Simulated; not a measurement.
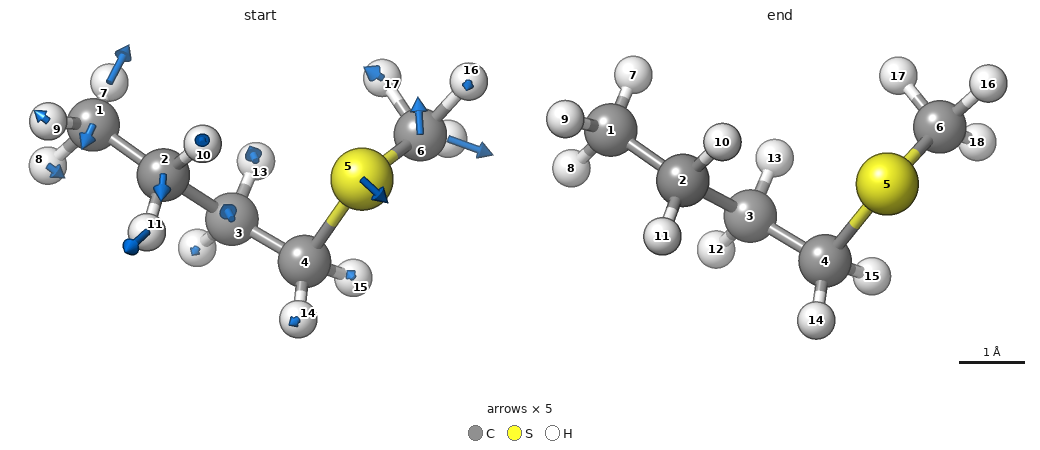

The structure of C5H12S before (left) and after (right) a relaxation, at one scale. The blue arrows give the displacements, magnified 5 times.

Style: ball-and-stick. Shown face on.

These are results of RKS B2PLYP/def2-TZVP, not measurements.

The input:
```yaml
crystal:
  periodic: [false, false, false]
  atoms:
    - {symbol: C, position_ang: [0.962344, -0.423943, 2.376074]}
    - {symbol: C, position_ang: [1.112354, -0.245647, 0.941448]}
    - {symbol: C, position_ang: [0.148607, -0.853026, -0.086325]}
    - {symbol: C, position_ang: [0.139764, -0.649641, -1.447814]}
    - {symbol: S, position_ang: [0.096814, 1.288900, -1.647814]}
    - {symbol: C, position_ang: [-1.607789, 1.366987, -1.640801]}
    - {symbol: H, position_ang: [0.324777, -0.060961, 2.651117]}
    - {symbol: H, position_ang: [1.046343, -1.535211, 2.697891]}
    - {symbol: H, position_ang: [1.949639, -0.144974, 2.749776]}
    - {symbol: H, position_ang: [1.258953, 0.823452, 0.563754]}
    - {symbol: H, position_ang: [2.003515, -0.646030, 0.481301]}
    - {symbol: H, position_ang: [-0.128877, -1.931410, 0.283862]}
    - {symbol: H, position_ang: [-0.787683, -0.385263, 0.284525]}
    - {symbol: H, position_ang: [0.910286, -1.027284, -2.023349]}
    - {symbol: H, position_ang: [-0.796377, -1.040840, -1.990950]}
    - {symbol: H, position_ang: [-1.918273, 2.533905, -1.848596]}
    - {symbol: H, position_ang: [-2.092733, 1.417453, -0.519558]}
    - {symbol: H, position_ang: [-2.464898, 0.974502, -1.813027]}
basis:
  gaussian: {orbitals: def2-TZVP, point_charges: [{charge: 2.00, position_ang: [4.598, 0.072, 0.316]}]}
hamiltonian: {xc: {name: B2PLYP}}
relax: {f_tol: 0.0001, max_steps: 2}
```

Run as
```bash
dft run in.yaml --threads 2 --pin off --events-out ev --progress --plain --max-ram 31744MiB --backend cuda --devices 0, --max-vram 18GiB
```

Question: What changed between the two?

Answer: The relaxation stopped without meeting its thresholds, so the last structure isn't shown to be converged. The input was poor on purpose: steps. The energy falls by 6.179 eV in 1 geometry step. Largest force component: 23 eV/Å at the start, 3.7 eV/Å at the end. The largest move after the best rigid fit is that of H11, 0.17 Å. By element the largest moves are H 0.17 Å, C 0.12 Å, S 0.12 Å. Some distances before and after: C1–H7 0.784 → 1.033 Å, C6–H18 0.958 → 1.070 Å, C6–H16 1.225 → 1.146 Å, C3–C4 1.377 → 1.447 Å. Bond angles that change, for instance: S5–C6–H18 150.9° → 136.5°, H17–C6–H18 80.0° → 94.2°, C3–C2–H11 94.9° → 106.5°.

Timing: the run behind this (18 atoms in its input) lasted 8.5 s of wall time on one NVIDIA H100 GPU, with 2 threads of AMD EPYC 7R13. The host and GPU were shared, so the time is rough. The program was a development build.
